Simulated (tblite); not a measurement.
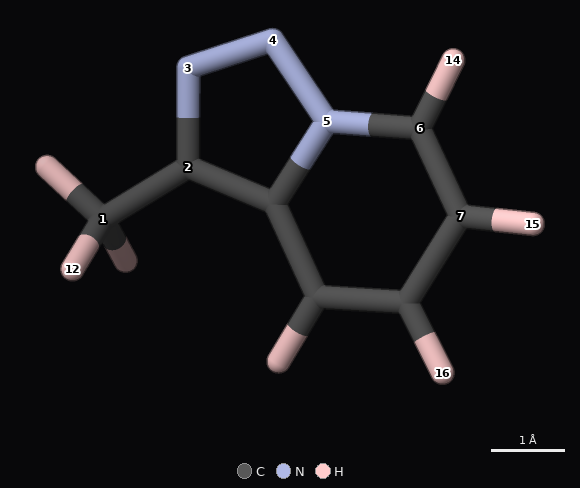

Starting structure of C7H7N3. A stick model, seen at a tilt.

Level of theory: tblite 0.8.0, GFN2-xTB geometry optimisation, gas phase.

```xyz
17

C     2.7752   -0.4312    0.0771
C     1.5279    0.3798    0.1606
N     1.5908    1.7100    0.4563
N     0.3405    2.1925    0.4671
N    -0.5162    1.1662    0.2182
C    -1.9120    1.1937    0.1286
C    -2.5813    0.0690   -0.1495
C    -1.8295   -1.1606   -0.3531
C    -0.4857   -1.2026   -0.2811
C     0.2146   -0.0032    0.0157
H     2.7532   -1.2367    0.8159
H     2.8585   -0.8754   -0.9161
H     3.6471    0.1895    0.2710
H    -2.3741    2.1517    0.2999
H    -3.6673    0.0553   -0.2139
H    -2.4039   -2.0647   -0.5677
H     0.0552   -2.1211   -0.4389
```

Predict the outcome.

Answer. The energy falls by 5.56 kcal/mol in 26 geometry steps. N3 moves most after the best rigid fit: 0.073 Å. By element the largest moves are N 0.073 Å, H 0.058 Å, C 0.047 Å. Some distances before and after: N3–N4 1.340 → 1.292 Å, N5–C6 1.399 → 1.354 Å, C7–C8 1.456 → 1.415 Å, N4–N5 1.360 → 1.324 Å. Among the angles between lasting bonds that change: C1–C2–N3 120.3° → 123.2°, C2–N3–N4 108.0° → 110.9°, N3–C2–C10 109.8° → 107.7°. Cost: 0.3 s on 1 thread of Intel(R) Xeon(R) Platinum 8259CL CPU @ 2.50GHz, with other jobs on the host.

The structure at the end:

```xyz
17

C     2.7741   -0.4200    0.0819
C     1.5301    0.3837    0.1727
N     1.5218    1.6906    0.4421
N     0.3135    2.1487    0.4622
N    -0.5141    1.1475    0.2044
C    -1.8653    1.1965    0.1325
C    -2.5495    0.0560   -0.1444
C    -1.8620   -1.1629   -0.3550
C    -0.5002   -1.2063   -0.2805
C     0.1992   -0.0249    0.0064
H     2.7627   -1.2258    0.8151
H     2.8713   -0.8623   -0.9092
H     3.6277    0.2239    0.2713
H    -2.3172    2.1599    0.3041
H    -3.6254    0.0798   -0.2042
H    -2.4281   -2.0540   -0.5747
H     0.0546   -2.1182   -0.4347
```

The end point in the same view:

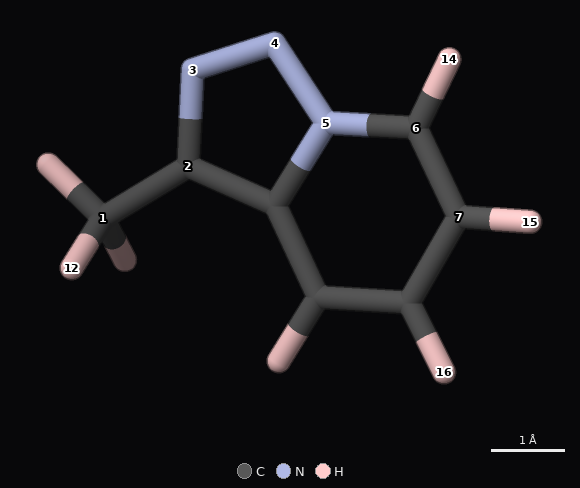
